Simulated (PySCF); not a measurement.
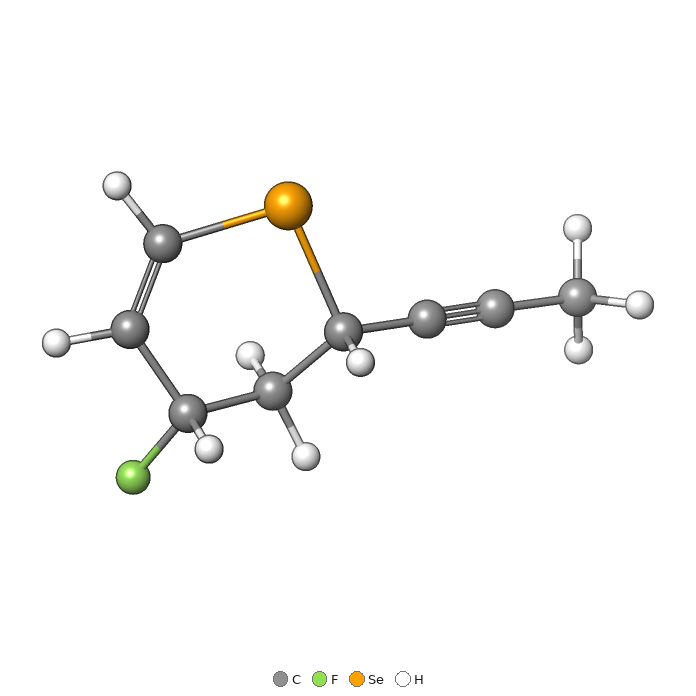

A ball-and-stick model of a molecule.

The geometry was computed by an optimisation with GFN2-xTB. No frequency run is at hand to confirm it as a minimum.

> Count the atoms of each element.

C₈H₉FSe, 19 atoms: 8 carbon, 9 hydrogen, 1 fluorine and 1 selenium.

> Give a SMILES string for it.

CC#C[C@@H]1C[C@H](F)C=C[Se]1

> Which point group does it belong to?

C1.

The parts below concern this one geometry. Atoms keep their numbers from picture to picture.

**Shape**

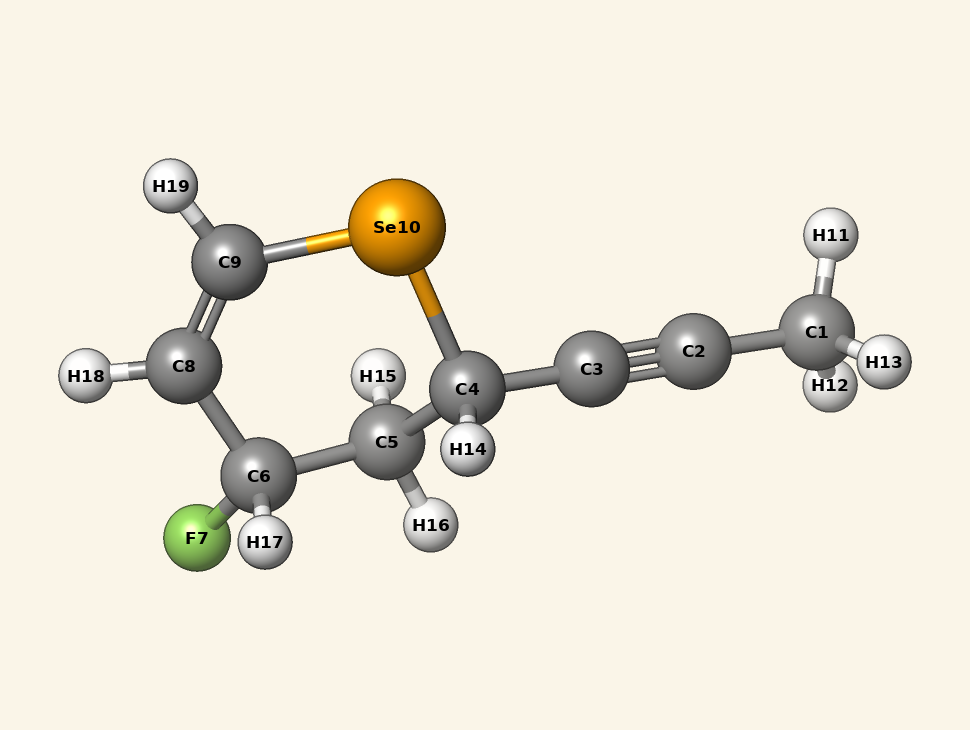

Atoms carry their numbers in the input. No frequency run is at hand to confirm it as a minimum.

Which atoms are bonded, and how long are the bonds? Leave out bonds to hydrogen.

```
   bond  length (Å)   order
  C1–C2       1.444  single
  C2–C3       1.200  triple
  C3–C4       1.442  single
  C4–C5       1.522  single
C4–Se10       2.018  single
  C5–C6       1.526  single
  C6–F7       1.385  single
  C6–C8       1.497  single
  C8–C9       1.326  double
C9–Se10       1.888  single
```

**NMR shielding**

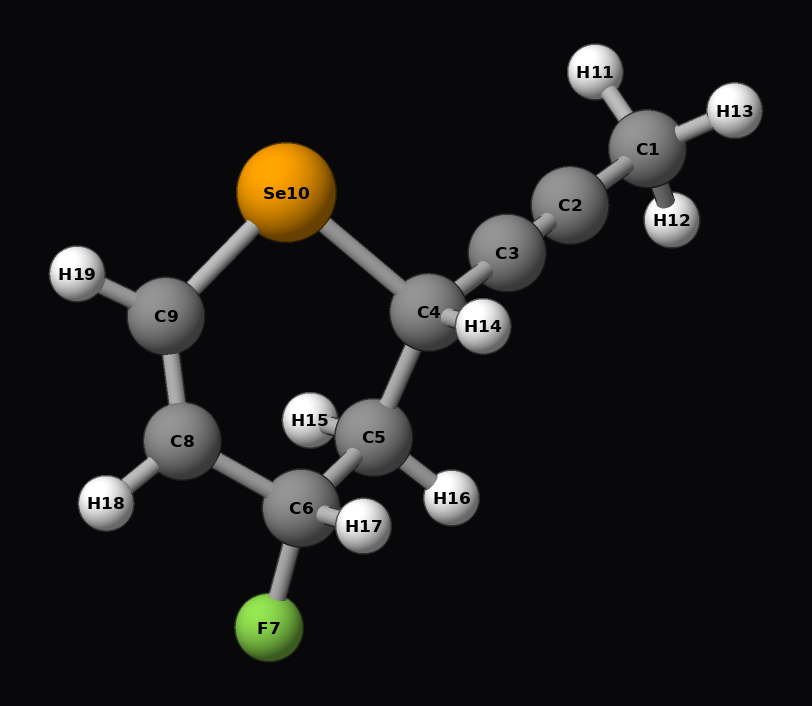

No frequency run is at hand to confirm it as a minimum. Level of theory: GIAO PBE0/pcSseg-1 NMR shielding, non-relativistic, gas phase (PySCF 2.14.0). Principal shieldings σ11 ≤ σ22 ≤ σ33, span Ω = σ33 − σ11, skew κ = 3(σiso − σ22)/Ω.

Give the shielding tensors of the F atoms.

```
atom    σ11    σ22    σ33   σiso     Ω      κ
  F7  335.5  391.4  411.2  379.4  75.7  −0.48
```

Shieldings and span in ppm.

**Charges**

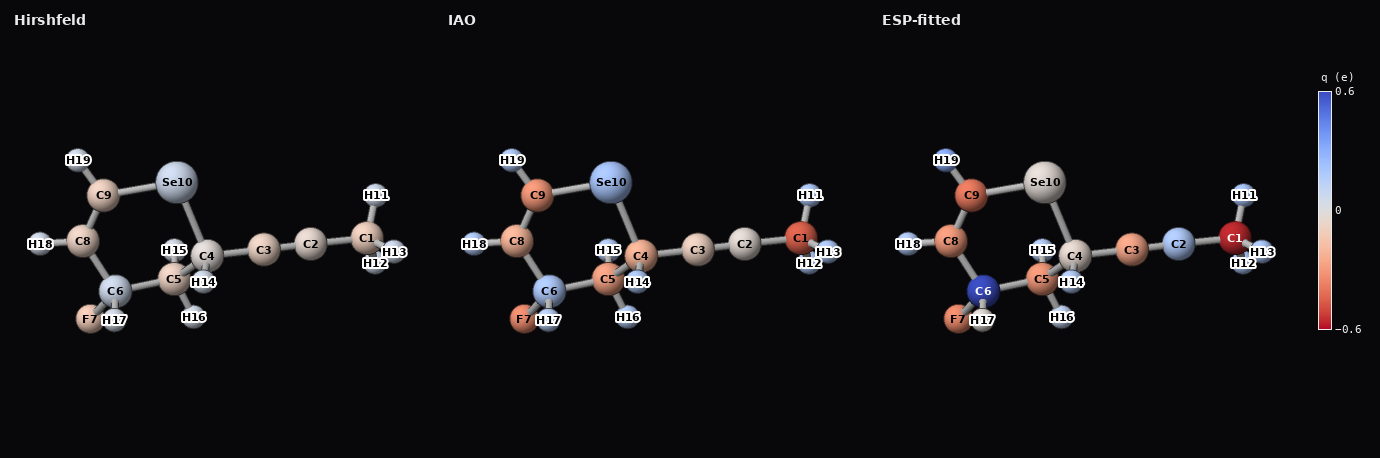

Atomic charges of one calculation by 3 schemes, on one colour scale. No frequency run is at hand to confirm it as a minimum. Method: PBE0/pcSseg-1 (PySCF 2.14.0).

> Which scheme gives the most polar picture (largest mean size of the charges)?

The ESP-fitted charges are the largest in size here, and the Hirshfeld charges the smallest.

> On which atom do the schemes disagree most?

On C6 (from 0.06 to 0.59 e).

List the charges (e), one line for each set of equivalent atoms.

```json
{"atom": "C1", "Hirshfeld": "−0.09", "IAO": "−0.44", "ESP-fitted": "−0.56"}
{"atom": "C2", "Hirshfeld": "−0.04", "IAO": "−0.03", "ESP-fitted": "0.18"}
{"atom": "C3", "Hirshfeld": "−0.08", "IAO": "−0.09", "ESP-fitted": "−0.26"}
{"atom": "C4", "Hirshfeld": "−0.02", "IAO": "−0.21", "ESP-fitted": "−0.04"}
{"atom": "C5", "Hirshfeld": "−0.08", "IAO": "−0.27", "ESP-fitted": "−0.30"}
{"atom": "C6", "Hirshfeld": "0.06", "IAO": "0.18", "ESP-fitted": "0.59"}
{"atom": "F7", "Hirshfeld": "−0.12", "IAO": "−0.33", "ESP-fitted": "−0.33"}
{"atom": "C8", "Hirshfeld": "−0.08", "IAO": "−0.20", "ESP-fitted": "−0.29"}
{"atom": "C9", "Hirshfeld": "−0.09", "IAO": "−0.30", "ESP-fitted": "−0.38"}
{"atom": "Se10", "Hirshfeld": "0.07", "IAO": "0.20", "ESP-fitted": "−0.03"}
{"atom": "H11", "Hirshfeld": "0.06", "IAO": "0.17", "ESP-fitted": "0.19"}
{"atom": "H12", "Hirshfeld": "0.06", "IAO": "0.17", "ESP-fitted": "0.18"}
{"atom": "H13", "Hirshfeld": "0.06", "IAO": "0.17", "ESP-fitted": "0.19"}
{"atom": "H14", "Hirshfeld": "0.05", "IAO": "0.17", "ESP-fitted": "0.16"}
{"atom": "H15", "Hirshfeld": "0.04", "IAO": "0.16", "ESP-fitted": "0.16"}
{"atom": "H16", "Hirshfeld": "0.05", "IAO": "0.16", "ESP-fitted": "0.11"}
{"atom": "H17", "Hirshfeld": "0.04", "IAO": "0.14", "ESP-fitted": "−0.02"}
{"atom": "H18", "Hirshfeld": "0.05", "IAO": "0.17", "ESP-fitted": "0.16"}
{"atom": "H19", "Hirshfeld": "0.05", "IAO": "0.17", "ESP-fitted": "0.29"}
```

**Electronic properties**

No frequency run is at hand to confirm it as a minimum. Properties computed with PBE0/pcSseg-1, gas phase (PySCF 2.14.0).

Computed properties:

- dipole moment: 1.75 D
- HOMO energy (Kohn–Sham orbital): −6.15 eV
- LUMO energy (Kohn–Sham orbital): −0.27 eV
- HOMO–LUMO gap: 5.88 eV

The geometry is semi-empirical. Around Se such bond lengths and angles can be off by a tenth of an ångström or more and by several degrees, and values that hang on the shape move with them.

Run time: the PBE0/pcSseg-1 NMR shielding run behind this (19 atoms in its input) took 40 s on one thread (processor not recorded).
